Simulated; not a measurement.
**C2H4O2Si (SMILES C=C1O[SiH2]O1): density, localisation and related maps**

| atom | x (Å) | y (Å) | z (Å) |
| --- | --- | --- | --- |
| C | 0.5348 | 1.3784 | -1.1461 |
| C | 0.1592 | 0.3879 | -0.3269 |
| O | -0.5910 | 0.4908 | 0.8440 |
| Si | -0.4496 | -1.2160 | 0.9994 |
| O | 0.4321 | -0.9733 | -0.4569 |
| H | 0.2450 | 2.4103 | -0.9160 |
| H | 1.1280 | 1.1471 | -2.0385 |
| H | -1.7274 | -1.9817 | 0.8563 |
| H | 0.3573 | -1.6899 | 2.1673 |

Method: RKS PBE-D4/def2-SVP.

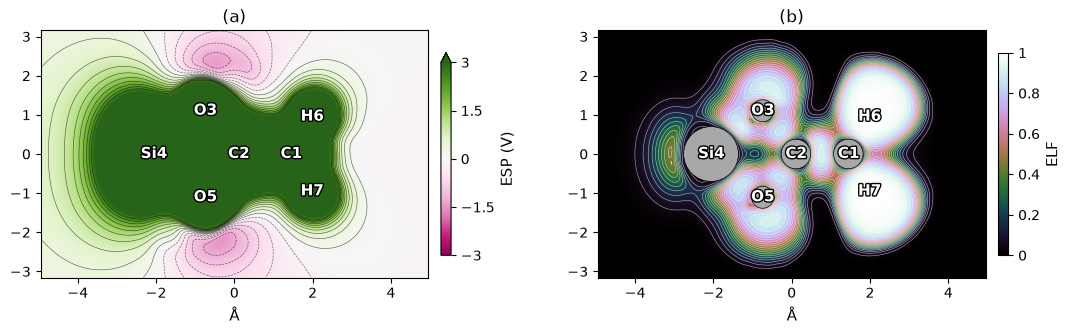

Figure 1. (a) molecular electrostatic potential; (b) electron localisation function on the plane of atoms O3, C2 and O5. Grey discs cover the atomic cores in the ELF map.

**What does the map show?**

- Atoms in the plane: C, O, Si and H.
- C–C (1.34 Å): the ELF peaks at about 0.90 between the atoms: a short, multiple covalent bond.
- C–O (1.39 Å): the ELF peaks at about 0.85 between the atoms: a polar covalent bond.
- Si–O (1.72 Å): the ELF peaks at about 0.90 between the atoms, as expected for a polar covalent bond.
- C–H (1.10 Å): the ELF climbs to about 1 towards the hydrogen, as it does in any bond to H; an ordinary covalent bond to hydrogen.
- The ELF also peaks beside O5 and O3, away from the bonds: lone-pair regions.
- In this plane, outside the dense part of the molecule, the potential is most negative (−1.5 V) near O3 and O5.

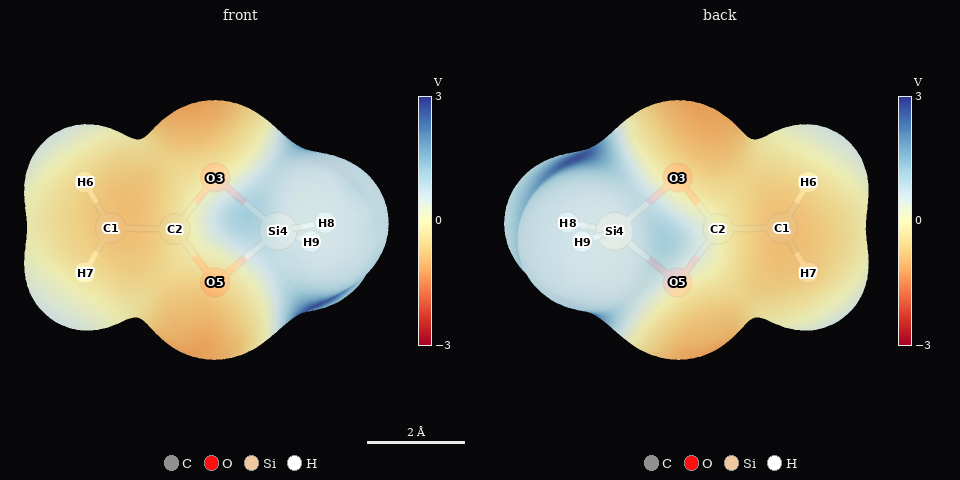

Figure 2. The electrostatic potential painted on the density surface at 0.002 e/bohr³, seen from the front and from behind; red is negative and blue positive.

**Where is the surface potential most negative and most positive?**

The most negative region (about −1.2 V) lies over O3 and O5, the most positive (about +2.7 V) over Si4.

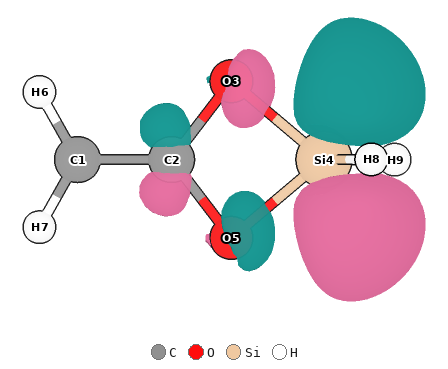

Figure 3. The LUMO at ±0.15 Å⁻³ᐟ² (teal and pink are the two phases), seen across its widest extent.

**What is the character of this orbital?**

It lies mainly on Si4 (about 65 %), O3 (about 5 %), O5 (about 5 %), H8 (about 5 %) and H9 (about 5 %). Its energy is −1.69 eV.

Time and hardware: the PBE-D4/def2-SVP relaxation behind this (9 atoms in its input) took 11 s on 2 threads of Arm Neoverse V1, with a peak memory of 0.13 GiB. The command was `dft run input.yaml --threads 2 --pin off --max-ram 3072MiB --backend cpu --events-out ev --progress --plain --runs-dir out`. The host was shared, and the program was a development build.
